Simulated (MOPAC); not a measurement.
## SnBrF (charge +1): single-point calculation

- system: SnBrF, charge +1, multiplicity 2
- method: PM6-D3H4, unrestricted, dispersion D3H4 (MOPAC 23.2.5)

The geometry was optimised with PM6-D3H4.

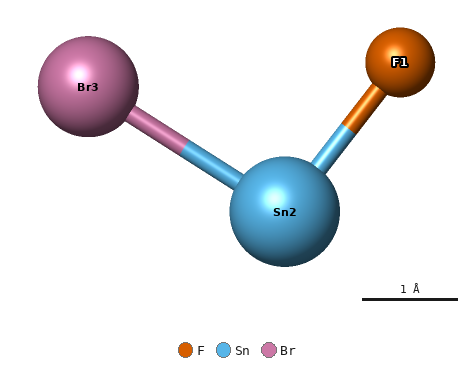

*The structure as given in the input (ball-and-stick view, seen on its broad side; atoms are numbered from 1 in the order of the input). Sticks mark near contacts.*

### Key numbers

| quantity | value |
| --- | --- |
| outcome | converged |
| total energy | −28.115372 hartree |
| dispersion energy | −0.000061 hartree |
| heat of formation | 150.07 kcal/mol |
| basis functions | 17 |
| ⟨S²⟩ | 0.757 |
| hardware | 1 thread of AMD EPYC (Zen 3), 16 GiB of memory available, shared host |
| peak memory | 0.069 GiB |

### Remarks

MOPAC's energies along a path are heats of formation.

### The input (run.mop)
```
PM6-D3H4 CHARGE=1 UHF 1SCF DISP AUX(PRECISION=6) T=10M THREADS=1
job BrFSn

F     -0.892946 +1     1.280214 +1    -0.349703 +1
Sn    -0.611696 +1    -0.686157 +1    -0.399823 +1
Br     1.542223 +1    -0.633134 +1     0.776528 +1
```

Run as:
```bash
mopac run.mop
```

### What the program printed
```
MOPAC v23.2.5
PM6-D3H4 CALCULATION RESULTS

 *  PM6-D3H4   - CORRECT DISPERSION AND HYDROGEN BOND TERMS USING THE D3H4 METHOD
 *  UHF        - UNRESTRICTED HARTREE-FOCK CALCULATION
 *
 *
 *
 *                 CHARGE ON SYSTEM = +1
 *
 *
 *
 *  1SCF       - DO 1 SCF AND THEN STOP
 *  THREADS=1  - MULTI-THREADING NOT USED
 *  AUX        - OUTPUT AUXILIARY INFORMATION
 *  DISP       - PRINT DISPERSION AND HYDROGEN BOND ENERGIES
PM6-D3H4 CHARGE=1 UHF 1SCF DISP AUX(PRECISION=6) T=10M THREADS=1
 job BrFSn

   ATOM   CHEMICAL          X               Y               Z
  NUMBER   SYMBOL      (ANGSTROMS)     (ANGSTROMS)     (ANGSTROMS)

     1       F         -0.89294600  *   1.28021400  *  -0.34970300  *
     2      Sn         -0.61169600  *  -0.68615700  *  -0.39982300  *
     3      Br          1.54222300  *  -0.63313400  *   0.77652800  *

          CARTESIAN COORDINATES

    NO.       ATOM           X           Y           Z

     1         F         -0.8929      1.2802     -0.3497
     2        Sn         -0.6117     -0.6862     -0.3998
     3        Br          1.5422     -0.6331      0.7765

           Empirical Formula: F Sn Br  =     3 atoms

      MOLECULAR POINT GROUP   :   Cs

          UHF CALCULATION, NO. OF ALPHA ELECTRONS =    9
                           NO. OF BETA  ELECTRONS =    8

 -------------------------------------------------------------------------------
 PM6-D3H4 CHARGE=1 UHF 1SCF DISP AUX(PRECISION=6) T=10M THREADS=1
 job BrFSn

     1SCF WAS SPECIFIED, SO BFGS WAS NOT USED
     SCF FIELD WAS ACHIEVED

                              PM6-D3H4 CALCULATION

          FINAL HEAT OF FORMATION =        150.06832 KCAL/MOL =     627.88583 KJ/MOL

          TOTAL ENERGY            =     -17642.66264 KCAL/MOL = ELECTRONIC ENERGY + CORE-CORE REPULSION
          ENERGY OF ATOMS         =      17792.76917 KCAL/MOL
                              SUM =        150.10652 KCAL/MOL
          DISPERSION ENERGY       =         -0.03821 KCAL/MOL
                              SUM =        150.06832 KCAL/MOL = FINAL HEAT OF FORMATION

          TOTAL ENERGY            =       -765.05826 EV
          ELECTRONIC ENERGY       =      -1261.78362 EV
          CORE-CORE REPULSION     =        496.72536 EV
          COSMO AREA              =        114.43 SQUARE ANGSTROMS
          COSMO VOLUME            =        105.25 CUBIC ANGSTROMS

          IONIZATION POTENTIAL    =         15.338244 EV
          ALPHA SOMO LUMO (EV)    =        -15.338 -6.867
          BETA  SOMO LUMO (EV)    =        -15.821 -9.298
          NO. OF ALPHA ELECTRONS  =          9
          NO. OF BETA  ELECTRONS  =          8
          MOLECULAR WEIGHT        =        217.5924         POINT GROUP:  Cs

          MOLECULAR DIMENSIONS (Angstroms)

            Atom       Atom       Distance
           Br     3    F     1     3.29535
           Sn     2    F     1     1.47407
           Sn     2   Br     3     0.00000

          SCF CALCULATIONS        =          1

          WALL-CLOCK TIME         =      0.016 SECONDS
          COMPUTATION TIME        =      0.015 SECONDS

   ATOM   CHEMICAL          X               Y               Z
  NUMBER   SYMBOL      (ANGSTROMS)     (ANGSTROMS)     (ANGSTROMS)

     1       F         -0.89294600  *   1.28021400  *  -0.34970300  *
     2      Sn         -0.61169600  *  -0.68615700  *  -0.39982300  *
     3      Br          1.54222300  *  -0.63313400  *   0.77652800  *

                             CARTESIAN COORDINATES

   1    F       -0.892946000     1.280214000    -0.349703000
   2   Sn       -0.611696000    -0.686157000    -0.399823000
   3   Br        1.542223000    -0.633134000     0.776528000

           Empirical Formula: F Sn Br  =     3 atoms

      MOLECULAR POINT GROUP   :   Cs

          ALPHA EIGENVALUES
 -43.63609 -32.14140 -21.75392 -19.65570 -19.61631 -18.48788 -16.19521 -16.11325
 -15.33824  -6.86728  -5.75021  -4.74762 106.84909 107.15526 107.21790 108.31620
 108.31788

           BETA EIGENVALUES
 -43.41983 -30.72237 -20.88005 -19.77221 -19.65626 -17.86738 -16.04531 -15.82136
  -9.29775  -6.57279  -4.96276  -4.27324 107.86354 107.91228 108.11589 108.55274
 108.56894

              NET ATOMIC CHARGES AND DIPOLE CONTRIBUTIONS

  ATOM NO.   TYPE          CHARGE      No. of ELECS.   s-Pop       p-Pop       d-Pop
    1          F          -0.439506        7.4395     1.98052     5.45899
    2         Sn           1.543036        2.4570     1.45038     1.00658
    3         Br          -0.103530        7.1035     1.98472     5.11547     0.00334
 DIPOLE           X         Y         Z       TOTAL
 POINT-CHG.    -4.159    -5.096    -2.787     7.143
 HYBRID         0.184     0.859     0.189     0.899
 SUM           -3.974    -4.237    -2.598     6.363

          ATOMIC ORBITAL ELECTRON POPULATIONS

     Atom    s        px        py        pz      x^2-y^2     xz        z^2       yz        xy
    1  F   1.98052   1.97394   1.51613   1.96891
    2 Sn   1.45038   0.36424   0.45159   0.19075
    3 Br   1.98472   1.45209   1.90002   1.76336   0.00103   0.00130   0.00030   0.00016   0.00054

                    (SZ)    =    0.500000
                    (S**2)  =    0.757430

          ATOMIC ORBITAL SPIN POPULATIONS

    Atom   Total    s     px     py     pz   x^2-y^2  xz     z^2    yz     xy
         Atomic
    1  F  0.0829 -0.000  0.000  0.081  0.002
    2 Sn  0.6250  0.431  0.069  0.088  0.036
    3 Br  0.2921 -0.000  0.162  0.069  0.062 -0.000 -0.000 -0.000 -0.000 -0.000

 *                    *
 * JOB ENDED NORMALLY *
 *                    *

 TOTAL JOB TIME:             0.02 SECONDS

 == MOPAC DONE ==
```
